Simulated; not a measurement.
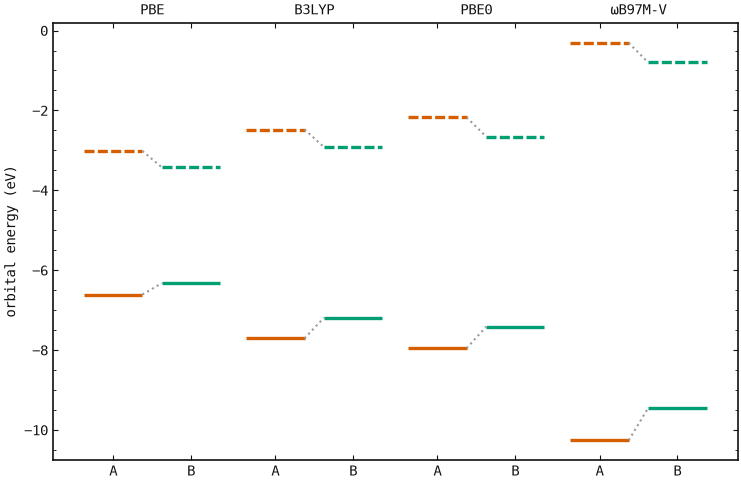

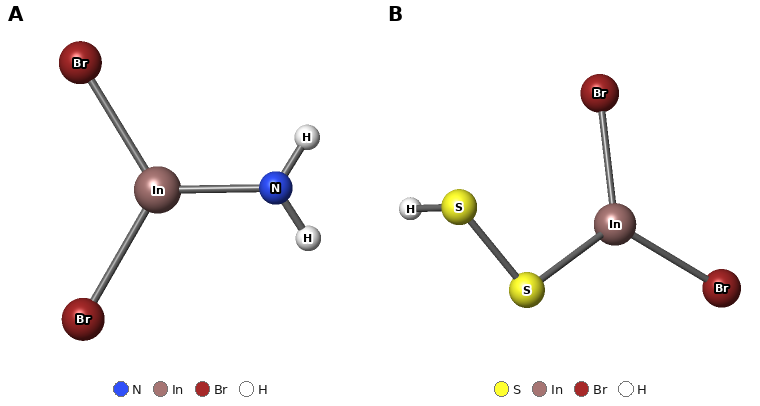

One change: A, InNH₂Br₂ (SMILES [NH2][In]([Br])[Br]), becomes B, InHS₂Br₂ (SMILES S[S][In]([Br])[Br]). NH₂ on In is replaced by HS₂. HOMO (solid) and LUMO (dashed) computed in def2-TZVPP at PBE0-D4/def2-TZVP geometries, both minima by their frequencies, gas phase.

Question: What does the change do to HOMO and LUMO?

Answer: PBE: the HOMO rises by 0.29 eV, the LUMO falls by 0.41 eV, and the separation goes from 3.59 to 2.90 eV. B3LYP: the HOMO rises by 0.52 eV, the LUMO falls by 0.44 eV, and the separation goes from 5.23 to 4.27 eV. PBE0: the HOMO rises by 0.54 eV, the LUMO falls by 0.48 eV, and the separation goes from 5.78 to 4.76 eV. ωB97M-V: the HOMO rises by 0.81 eV, the LUMO falls by 0.49 eV, and the separation goes from 9.95 to 8.65 eV.

Question: Do the functionals agree on the effect?

Answer: They agree on the direction for both levels; the HOMO shift lies between 0.29 and 0.81 eV and the LUMO shift between −0.49 and −0.41 eV, while the separations themselves differ by up to 6.4 eV between functionals.

Caveats: core potentials past krypton; spin-orbit coupling is left out, and with In it can shift these values; one conformer of each flexible molecule.
